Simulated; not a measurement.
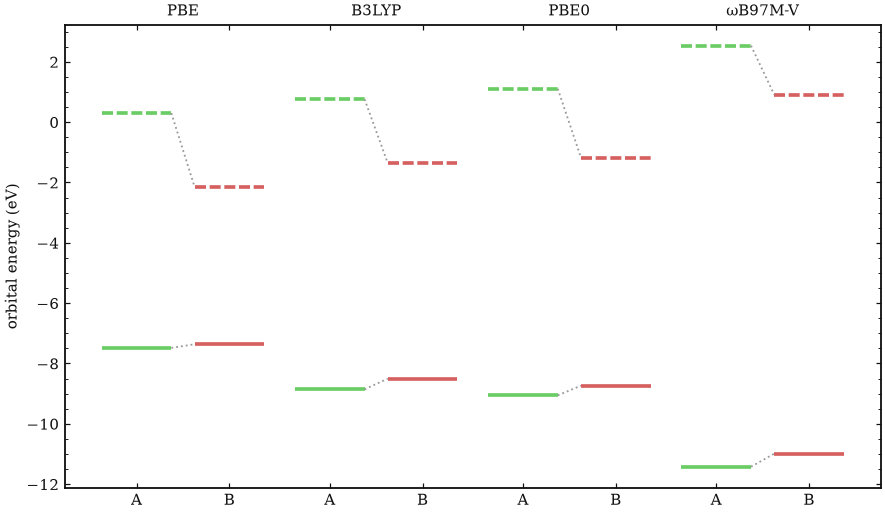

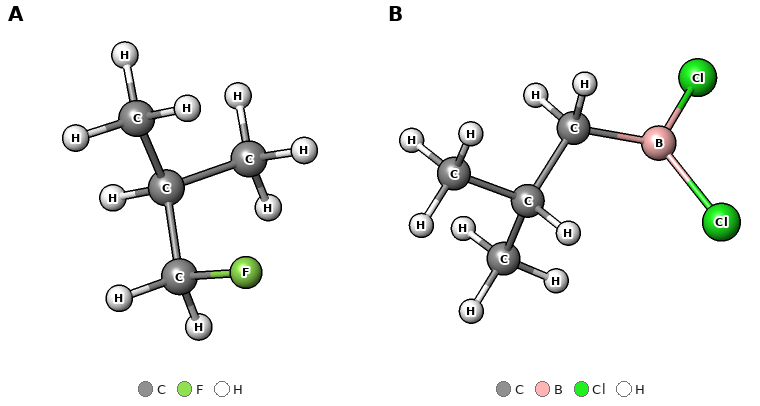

One change: A, C₄H₉F (SMILES CC(C)CF), becomes B, C₄H₉BCl₂ (SMILES CC(C)CB(Cl)Cl). F on C is replaced by BCl₂ (bound through B). HOMO (solid) and LUMO (dashed) computed in def2-TZVPP at PBE0-D4/def2-TZVP geometries, both minima by their frequencies, gas phase. Empty levels above zero depend strongly on the basis.

**What does the change do to HOMO and LUMO?**

PBE: the HOMO rises by 0.12 eV, the LUMO falls by 2.44 eV, and the separation goes from 7.78 to 5.22 eV. B3LYP: the HOMO rises by 0.35 eV, the LUMO falls by 2.12 eV, and the separation goes from 9.61 to 7.15 eV. PBE0: the HOMO rises by 0.32 eV, the LUMO falls by 2.28 eV, and the separation goes from 10.16 to 7.56 eV. ωB97M-V: the HOMO rises by 0.43 eV, the LUMO falls by 1.62 eV, and the separation goes from 13.96 to 11.90 eV.

**Do the functionals agree on the effect?**

They agree on the direction for both levels; the HOMO shift lies between 0.12 and 0.43 eV and the LUMO shift between −2.44 and −1.62 eV, while the separations themselves differ by up to 6.7 eV between functionals.

Caveats: one conformer of each flexible molecule.
